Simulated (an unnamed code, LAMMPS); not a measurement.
# Relaxing amorphous 57ZrO2-43SiO2 (mol %) (84 atoms), part 2 of 4

Aim: bring amorphous 57ZrO2-43SiO2 (mol %) (84 atoms) to a nearby minimum of the energy and see what moves.

unnamed code; Kohn-Sham DFT, PBE, PAW (set soft_2), plane waves.

The cell: 16 Zr, 12 Si and 56 O. The quench rate of 50 K/ps is orders of magnitude faster than experiment. The starting topology of bonds comes from the classical model. Only the Γ point is sampled in the main run, in a cell whose shortest periodic width is 11 Å.

So far. Step 3 (Single point at the start): Neighbours are counted within 2.82 Å (O-Zr), 2.12 Å (O-Si).

## (4) Cell and atoms relaxed

The cell is relaxed with the atoms, since the starting lattice needn't suit this functional.

input.yaml reads:

```yaml
crystal:
  lattice:
    - [10.5486, 0.0, 0.0]
    - [0.0, 10.5486, 0.0]
    - [0.0, 0.0, 10.5486]
  atoms:
    [... the 84 atom lines of step 3 ...]
kpoints:
  mp_grid: { grid: [1, 1, 1] }
hamiltonian:
  xc: pbe
scf:
  occupations: { method: fermi_dirac, width: 0.025 }
output:
  forces: true
relax:
  f_tol: 0.04
  max_steps: 250
  cell: {}
```

Command:

```
$ dft run input.yaml --threads 4 --pin off --max-ram 8192MiB --backend cpu --events-out ev --progress --plain --runs-dir out
```

Numbers of over 12 decimals in the logs are rounded to 6 here.

Log:

```text
[...]
Crystal: 84 atoms, lattice volume = 1173.774 Å³
Basis set: ecut = 420 eV, 22983 PW (Γ), exchange–correlation on 144×144×144 points (8 copies of the dense FFT grid, shifted against one another)
Bands: 372, of which v1, the nominal top of the filled ones, is band 288 counted from 1 (287 counted from 0)
Symmetry: 1 space group operations
[...]
k-points: 1
[...]
SCF iter   1: F=—  HF=-106456.495348 eV  |F-HF|=—  |Δ(HF+E_count)|=         —  Δρ=3.52e-3  dr2=1.33e-1  ethr=1.77e-3  ⟨swp⟩=6.0  Hψ=1427  notcnv=0  defer=57
[...]
SCF iter  10: F=-106456.484710 eV  HF=-106456.484710 eV  |F-HF|=2.95e-8  |Δ(HF+E_count)|=   2.52e-7  Δρ=2.94e-6  dr2=9.82e-8  ethr=1.74e-11  ⟨swp⟩=4.0  Hψ=1120  notcnv=0
SCF 1 converged in 10 iterations: F = -106456.484710 eV  dr2 = 9.82e-8
[...]
relax step   1: F+E_penalty+E_count = -106456.48470988 eV  Δ(F+E_penalty+E_count) = +0.000e0 eV  max|allowed force component| = 3.191e0 eV/Å  Δτ_max = 0.0000 Å  P = -1.145 GPa  Ω = 1173.774 Å³  (10 SCF iters, dr2 threshold 1.00e-7 eV, accepted)
[... from here on, the SCF cycles and remarks between the steps are left out ...]
relax step   2: F+E_penalty+E_count = -106458.87649814 eV  Δ(F+E_penalty+E_count) = -2.392e0 eV  max|allowed force component| = 1.914e0 eV/Å  Δτ_max = 0.1910 Å  P = +2.349 GPa  Ω = 1142.102 Å³  energy of the carried Pulay correction = +1.107e-1 eV  (9 SCF iters, dr2 threshold 8.40e-6 eV, accepted)
relax step   3: F+E_penalty+E_count = -106459.64717712 eV  Δ(F+E_penalty+E_count) = -7.707e-1 eV  max|allowed force component| = 1.168e0 eV/Å  Δτ_max = 0.0868 Å  P = +0.932 GPa  Ω = 1149.430 Å³  energy of the carried Pulay correction = +8.485e-2 eV  (7 SCF iters, dr2 threshold 8.40e-6 eV, accepted)
relax step   4: F+E_penalty+E_count = -106460.19321284 eV  Δ(F+E_penalty+E_count) = -5.460e-1 eV  max|allowed force component| = 1.016e0 eV/Å  Δτ_max = 0.2000 Å  P = +0.318 GPa  Ω = 1148.536 Å³  energy of the carried Pulay correction = +8.800e-2 eV  (8 SCF iters, dr2 threshold 8.40e-6 eV, accepted)
relax step   5: F+E_penalty+E_count = -106460.24479281 eV  Δ(F+E_penalty+E_count) = -5.158e-2 eV  max|allowed force component| = 6.047e-1 eV/Å  Δτ_max = 0.2000 Å  P = -0.002 GPa  Ω = 1151.403 Å³  energy of the carried Pulay correction = +7.791e-2 eV  (8 SCF iters, dr2 threshold 8.40e-6 eV, accepted)
relax step   6: F+E_penalty+E_count = -106460.22533031 eV  Δ(F+E_penalty+E_count) = +1.946e-2 eV  max|allowed force component| = 8.061e-1 eV/Å  Δτ_max = 0.2000 Å  P = +0.198 GPa  Ω = 1151.163 Å³  energy of the carried Pulay correction = +7.876e-2 eV  (8 SCF iters, dr2 threshold 8.40e-6 eV, rejected (line search))
relax step   7: F+E_penalty+E_count = -106460.39840156 eV  Δ(F+E_penalty+E_count) = -1.536e-1 eV  max|allowed force component| = 2.012e-1 eV/Å  Δτ_max = 0.1000 Å  P = +0.012 GPa  Ω = 1151.331 Å³  energy of the carried Pulay correction = +7.817e-2 eV  (13 SCF iters, accepted)
relax step   8: F+E_penalty+E_count = -106460.42146592 eV  Δ(F+E_penalty+E_count) = -2.306e-2 eV  max|allowed force component| = 3.761e-2 eV/Å  Δτ_max = 0.0464 Å  P = +0.024 GPa  Ω = 1151.269 Å³  energy of the carried Pulay correction = +7.838e-2 eV  (7 SCF iters, dr2 threshold 2.53e-6 eV, accepted)
relax step   9: F+E_penalty+E_count = -106460.42452705 eV  Δ(F+E_penalty+E_count) = -3.061e-3 eV  max|allowed force component| = 2.392e-2 eV/Å  Δτ_max = 0.0185 Å  P = +0.008 GPa  Ω = 1150.868 Å³  energy of the carried Pulay correction = +7.979e-2 eV  (9 SCF iters, dr2 threshold 9.49e-9 eV, accepted)
relax step  10: F+E_penalty+E_count = -106460.36920365 eV  Δ(F+E_penalty+E_count) = +5.532e-2 eV  max|allowed force component| = 2.326e-2 eV/Å  Δτ_max = 0.0000 Å  P = -0.074 GPa  Ω = 1150.868 Å³  stress off target by 2.15e-1 GPa  SCF on the basis re-selected at this cell (its energy is not comparable with the rows above)  (7 SCF iters)
relax step  11: F+E_penalty+E_count = -106460.39208855 eV  Δ(F+E_penalty+E_count) = -2.288e-2 eV  max|allowed force component| = 9.804e-2 eV/Å  Δτ_max = 0.2000 Å  P = -0.002 GPa  Ω = 1146.707 Å³  energy of the carried Pulay correction = +1.490e-2 eV  (9 SCF iters, dr2 threshold 1.15e-7 eV, accepted)
relax step  12: F+E_penalty+E_count = -106460.43964165 eV  Δ(F+E_penalty+E_count) = -4.755e-2 eV  max|allowed force component| = 3.475e-1 eV/Å  Δτ_max = 0.1940 Å  P = -0.075 GPa  Ω = 1143.649 Å³  energy of the carried Pulay correction = +2.566e-2 eV  (8 SCF iters, dr2 threshold 6.01e-7 eV, accepted)
relax step  13: F+E_penalty+E_count = -106460.51439641 eV  Δ(F+E_penalty+E_count) = -7.475e-2 eV  max|allowed force component| = 2.976e-1 eV/Å  Δτ_max = 0.2000 Å  P = -0.012 GPa  Ω = 1139.736 Å³  energy of the carried Pulay correction = +3.937e-2 eV  (7 SCF iters, dr2 threshold 7.55e-6 eV, accepted)
relax step  14: F+E_penalty+E_count = -106459.81251935 eV  Δ(F+E_penalty+E_count) = +7.019e-1 eV  max|allowed force component| = 3.907e0 eV/Å  Δτ_max = 0.1958 Å  P = +0.883 GPa  Ω = 1137.987 Å³  energy of the carried Pulay correction = +4.523e-2 eV  (8 SCF iters, dr2 threshold 5.53e-6 eV, rejected (line search))
relax step  15: F+E_penalty+E_count = -106460.55307077 eV  Δ(F+E_penalty+E_count) = -3.867e-2 eV  max|allowed force component| = 1.060e-1 eV/Å  Δτ_max = 0.0944 Å  P = -0.018 GPa  Ω = 1139.642 Å³  energy of the carried Pulay correction = +3.961e-2 eV  (13 SCF iters, accepted)
relax step  16: F+E_penalty+E_count = -106460.58340927 eV  Δ(F+E_penalty+E_count) = -3.034e-2 eV  max|allowed force component| = 1.126e-1 eV/Å  Δτ_max = 0.1000 Å  P = -0.018 GPa  Ω = 1139.859 Å³  energy of the carried Pulay correction = +3.885e-2 eV  (8 SCF iters, dr2 threshold 7.03e-7 eV, accepted)
relax step  17: F+E_penalty+E_count = -106460.55500669 eV  Δ(F+E_penalty+E_count) = +2.840e-2 eV  max|allowed force component| = 1.690e-1 eV/Å  Δτ_max = 0.1446 Å  P = +0.010 GPa  Ω = 1138.704 Å³  energy of the carried Pulay correction = +4.269e-2 eV  (9 SCF iters, dr2 threshold 7.92e-7 eV, rejected (line search))
relax step  18: F+E_penalty+E_count = -106460.58860498 eV  Δ(F+E_penalty+E_count) = -5.196e-3 eV  max|allowed force component| = 1.232e-1 eV/Å  Δτ_max = 0.0706 Å  P = -0.007 GPa  Ω = 1139.190 Å³  energy of the carried Pulay correction = +4.118e-2 eV  (13 SCF iters, accepted)
relax step  19: F+E_penalty+E_count = -106460.59891124 eV  Δ(F+E_penalty+E_count) = -1.031e-2 eV  max|allowed force component| = 4.095e-2 eV/Å  Δτ_max = 0.0268 Å  P = +0.005 GPa  Ω = 1138.637 Å³  energy of the carried Pulay correction = +4.309e-2 eV  (7 SCF iters, dr2 threshold 9.49e-7 eV, accepted)
relax step  20: F+E_penalty+E_count = -106460.59884519 eV  Δ(F+E_penalty+E_count) = +6.605e-5 eV  max|allowed force component| = 2.705e-2 eV/Å  Δτ_max = 0.0109 Å  P = -0.012 GPa  Ω = 1138.896 Å³  energy of the carried Pulay correction = +4.220e-2 eV  (7 SCF iters, dr2 threshold 1.05e-7 eV, accepted)
relax step  21: F+E_penalty+E_count = -106460.56632399 eV  Δ(F+E_penalty+E_count) = +3.252e-2 eV  max|allowed force component| = 2.647e-2 eV/Å  Δτ_max = 0.0000 Å  P = -0.042 GPa  Ω = 1138.896 Å³  stress off target by 1.72e-1 GPa  SCF on the basis re-selected at this cell (its energy is not comparable with the rows above)  (7 SCF iters)
relax step  22: F+E_penalty+E_count = -106460.57062819 eV  Δ(F+E_penalty+E_count) = -4.304e-3 eV  max|allowed force component| = 1.482e-2 eV/Å  Δτ_max = 0.0256 Å  P = -0.002 GPa  Ω = 1138.230 Å³  energy of the carried Pulay correction = +2.533e-3 eV  (8 SCF iters, dr2 threshold 7.39e-8 eV, accepted)
relax step  23: F+E_penalty+E_count = -106460.56617801 eV  Δ(F+E_penalty+E_count) = +4.450e-3 eV  max|allowed force component| = 1.495e-2 eV/Å  Δτ_max = 0.0000 Å  P = -0.005 GPa  Ω = 1138.230 Å³  stress off target by 2.34e-2 GPa  SCF on the basis re-selected at this cell (its energy is not comparable with the rows above)  (5 SCF iters)
[...]
SCF converged after 5 iterations
Free energy (F): -106460.566178 eV
[...]
Internal energy: -106460.566178 eV  (E = F + TS)
E sigma→0 (E₀):  -106460.566178 eV
Fermi energy:    7.723540 eV
[...]
--- Forces (eV/Å), atoms counted from 1 ---
  atom   1  Zr     0.00607738    -0.00337800     0.00353885
  atom   2  Zr    -0.00854107     0.00342911     0.00813325
  atom   3  Zr     0.00231971    -0.00405272    -0.00483905
  atom   4  Zr    -0.00353009     0.00108473     0.00917180
  atom   5  Zr     0.00620583    -0.00261581     0.00654403
  atom   6  Zr    -0.00052655     0.00049254     0.00474216
  atom   7  Zr     0.00438045    -0.00520829     0.00234942
  atom   8  Zr     0.00233501    -0.00285787     0.00360043
  atom   9  Zr     0.00768403     0.00112198    -0.00960374
  atom  10  Zr    -0.00209551     0.00595968    -0.00001523
  atom  11  Zr     0.00950731    -0.00712926     0.00088751
  atom  12  Zr     0.00436109     0.00457647    -0.00729410
  atom  13  Zr    -0.00993751     0.00171101     0.00693154
  atom  14  Zr     0.00901005     0.00593297    -0.00691074
[...]
atom  83  O     -0.00085234    -0.00340411     0.00467209
  atom  84  O      0.00274536    -0.00284299    -0.00245522
  max |Σ_I F_I| component: 4.79e-5 eV/Å
--- Stress (GPa, compression-positive) ---
       -0.004296       0.009459       0.012857
        0.009459      -0.000889      -0.003871
        0.012858      -0.003870      -0.008819
  P = ⅓ Tr σ = -0.0047 GPa (-0.047 kbar)
--- Relaxed structure (20 steps of the walk, 17 accepted, 3 SCFs on fresh bases) ---
  F+E_penalty+E_count = -106460.56617801 eV   max|allowed force component| = 1.495e-2 eV/Å   (the final SCF, on the basis selected at the relaxed cell)
  cell:  # Å, volume = 1138.2301 Å³
    - [10.740479, 0.230711, 0.111136]
    - [0.230711, 10.317715, -0.151636]
    - [0.111136, -0.151636, 10.279627]
  atoms:
    - { symbol: Zr, position: [0.014824, 0.804886, 0.530408] }
    - { symbol: Zr, position: [0.664677, 0.725698, 0.507968] }
    - { symbol: Zr, position: [0.301333, 0.762728, 0.764180] }
    - { symbol: Zr, position: [0.627746, 0.356010, 0.516174] }
[...]
- { symbol: O, position: [0.853317, 0.583351, 0.078239] }
```

Run time: 2.3 min. Hardware: 4 threads of Intel Xeon Platinum 8559C (Emerald Rapids), shared host; peak memory 1.6 GiB; 8.5 min of CPU time.

The steps of the relaxation (22 of 23):

```tsv
step	energy less that of the first step (eV)	largest force component (eV/Å)	pressure (GPa)	volume (Å³)
1	0.0000	3.1912	-1.14	1173.77
2	-2.3918	1.9143	2.35	1142.10
3	-3.1625	1.1680	0.93	1149.43
4	-3.7085	1.0161	0.32	1148.54
5	-3.7601	0.6047	0.00	1151.40
6	-3.7406	0.8061	0.20	1151.16
7	-3.9137	0.2012	0.01	1151.33
8	-3.9368	0.0376	0.02	1151.27
9	-3.9398	0.0239	0.01	1150.87
10*	-3.8845	0.0233	-0.07	1150.87
11	-3.9074	0.0980	0.00	1146.71
13	-4.0297	0.2976	-0.01	1139.74
14	-3.3278	3.9066	0.88	1137.99
15	-4.0684	0.1060	-0.02	1139.64
16	-4.0987	0.1126	-0.02	1139.86
17	-4.0703	0.1690	0.01	1138.70
18	-4.1039	0.1232	-0.01	1139.19
19	-4.1142	0.0410	0.01	1138.64
20	-4.1141	0.0270	-0.01	1138.90
21*	-4.0816	0.0265	-0.04	1138.90
22	-4.0859	0.0148	0.00	1138.23
23*	-4.0815	0.0149	0.00	1138.23
```

Relaxation steps marked * repeat the geometry before them on a plane-wave basis chosen anew for their cell, so energy and pressure can jump there. Other such steps can lie between the rows shown. Relaxation steps 6, 14, 17 were tried and not accepted.

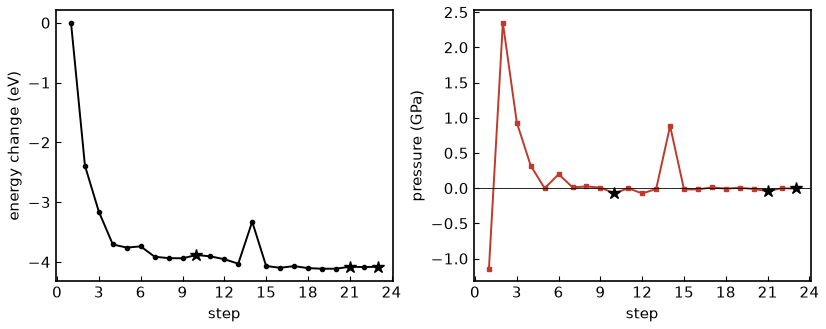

Energy and pressure along the relaxation. Stars mark steps on a basis chosen anew.

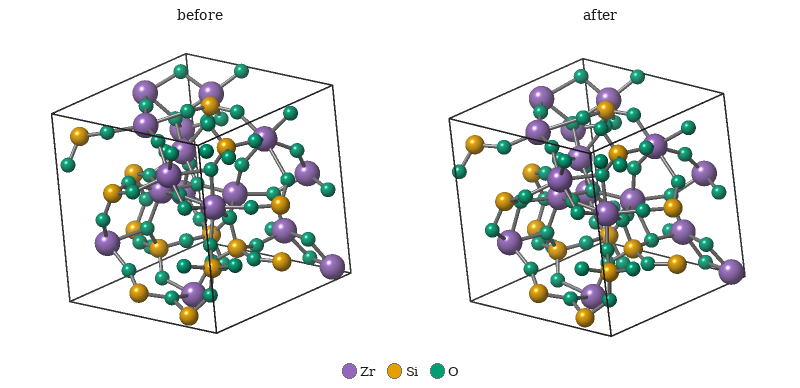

Before and after, at one scale. Bonds to atoms that aren't drawn are left out.

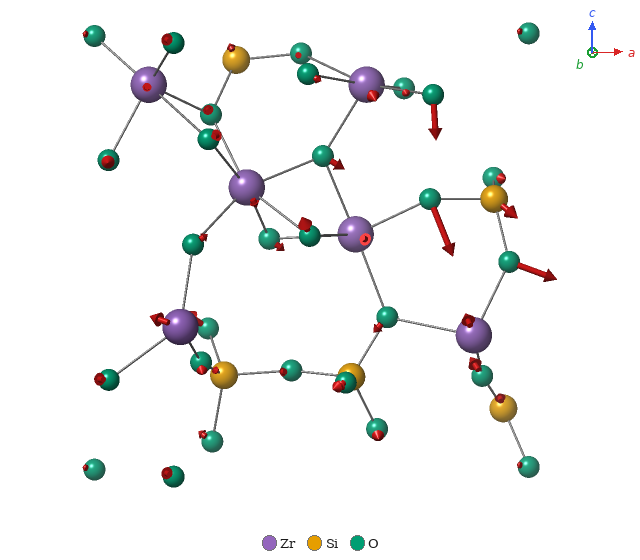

Displacements in the relaxation, exaggerated, measured against the changing cell; the longest in the cell stands for 0.82 Å. Drawn is a slice 5 Å thick, seen along the normal of the ac plane. Bonds to atoms that aren't drawn are left out.

```tsv
cell as run	before	after	change
a (Å)	10.549	10.744	+1.8 %
b (Å)	10.549	10.321	-2.2 %
c (Å)	10.549	10.281	-2.5 %
α (°)	90.00	91.67	+1.9 %
β (°)	90.00	88.81	-1.3 %
γ (°)	90.00	87.50	-2.8 %
volume (Å³/atom)	13.97	13.55	-3.0 %
```

The atoms that moved most (Å, as changes of fractional coordinates times the final cell):

```tsv
atom	dx	dy	dz	length
O29	0.292	-0.175	-0.750	0.824
O73	0.607	-0.072	-0.223	0.651
O31	0.034	-0.043	-0.567	0.569
O44	0.047	-0.483	-0.246	0.544
O67	-0.074	0.306	-0.368	0.485
O34	-0.131	-0.101	0.416	0.448
Zr15	0.286	-0.205	0.240	0.425
O62	-0.295	-0.160	0.210	0.396
```

The relaxation changed the energy by -48.6 meV/atom, and atoms moved by 0.26 Å r.m.s., 0.82 Å at most.

## (5) Structure statistics after relaxation

Bonds before and after, by the cutoffs listed below:

```tsv
pair	bonds before	bonds after	mean before (Å)	mean after (Å)	spread before (Å)	spread after (Å)
O-Zr	95	99	2.157	2.159	0.145	0.168
O-Si	48	48	1.633	1.649	0.059	0.032
```

Density 3.93 g/cm³, 13.55 Å³ an atom.

g(r), total and by pair (bins of 0.2 Å):

```tsv
r (Å)	total	O-O	O-Zr	O-Si	Zr-Zr	Zr-Si	Si-Si
1.60	2.14	0.00	0.00	11.25	0.00	0.00	0.00
1.80	0.13	0.00	0.00	0.68	0.00	0.00	0.00
2.00	1.23	0.00	4.88	0.00	0.00	0.00	0.00
2.20	1.14	0.00	4.47	0.00	0.00	0.00	0.00
2.40	0.39	0.14	1.27	0.00	0.00	0.00	0.00
2.60	1.22	2.62	0.23	0.00	0.00	0.00	0.00
2.80	1.24	2.72	0.06	0.08	0.00	0.00	0.00
3.00	0.99	1.87	0.00	0.29	0.37	0.53	2.79
3.20	0.63	0.79	0.15	0.52	1.39	0.70	2.50
3.40	0.94	0.75	0.26	1.17	3.09	3.83	0.00
3.60	1.02	0.78	0.74	1.25	1.67	3.53	0.00
3.80	0.98	0.48	1.27	1.49	2.21	1.15	0.91
4.00	1.07	0.94	1.04	1.38	2.41	0.15	1.59
4.20	1.11	0.83	1.29	1.88	0.19	0.27	1.46
4.40	1.11	0.79	1.65	1.36	0.00	1.21	0.65
4.60	1.03	0.86	1.67	0.64	0.32	0.90	1.78
4.80	0.99	1.01	1.29	0.79	0.00	0.72	0.84
5.00	0.87	1.00	0.87	0.68	0.43	0.84	1.00
```

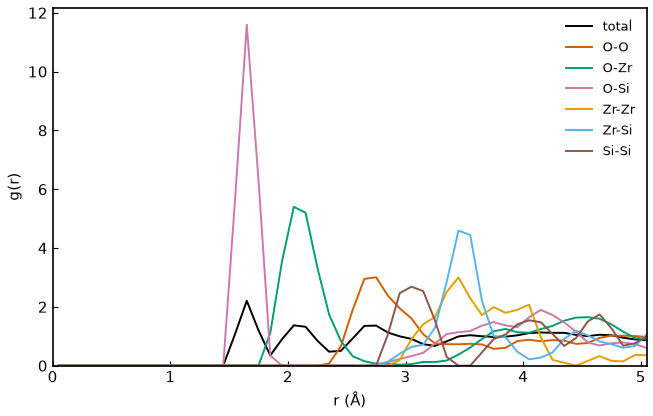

Pair distribution functions, lightly smoothed.

Bonds by pair of elements; cutoffs follow the first minimum of g(r), held within bounds set by covalent radii, and pairs that aren't listed don't count as bonded:

```tsv
pair A-B	cutoff (Å)	bonds	mean length (Å)	spread (Å)	shortest (Å)	B about A	A about B
O-Zr	2.98	99	2.16	0.168	1.93	1.77	6.19
O-Si	2.12	48	1.65	0.032	1.60	0.857	4
```

How many atoms have how many bonded neighbours:

```tsv
element	mean	2	3	4	6	7	8
O	2.62	23	31	2	0	0	0
Si	4	0	0	12	0	0	0
Zr	6.19	0	0	0	14	1	1
```

Bond angles (no mean is given where the spread exceeds 20°):

```tsv
angle	count	mean (°)	spread (°)
O-Zr-O	259	-	-
O-Si-O	72	109	6.5
Zr-O-Zr	66	-	-
Si-O-Zr	54	132	17.6
Si-O-Si	8	140	14
```

Oxygen atoms by the number of network formers (Si, P, Ge, B, Al, As, Ga) bound to them:

```tsv
network formers bound to O	O atoms	per cent
0	16	28.6
1	32	57.1
2	8	14.3
```

Network units: each former by its oxygen neighbours and how many of them bridge to another former:

```tsv
former	O neighbours	bridging O	atoms
Si	4	0	1
Si	4	1	7
Si	4	2	3
Si	4	3	1
```

Bond length by coordination (bonds to H left out):

```tsv
element	coordination	atoms	mean bond length (Å)
O	2	23	1.78
O	3	31	2.08
O	4	2	2.23
Zr	6	14	2.15
Zr	7	1	2.21
Zr	8	1	2.27
```

Counting bonds as in the table, 55 % of O atoms have 3, all Si atoms have 4 and 88 % of Zr atoms have 6 bonded neighbours. Counting bonds to Si alone, not to Zr, 14 % of the oxygens join two of these atoms and 57 % one; 29 % join none. The commonest Si unit has 4 oxygens, 1 of them shared with other formers (7 of 12 atoms).

[end of part 2 of 4]

[Logs are printed without paths, hosts, clocks, repeated set-up lines and the standing remarks that a program may print on its own settings, such as how far it seeks lower states.]

[Hosts, paths, dates, database ids (printed as entryN), source tags and the programs' standing remarks are cut or masked in the printed files.]
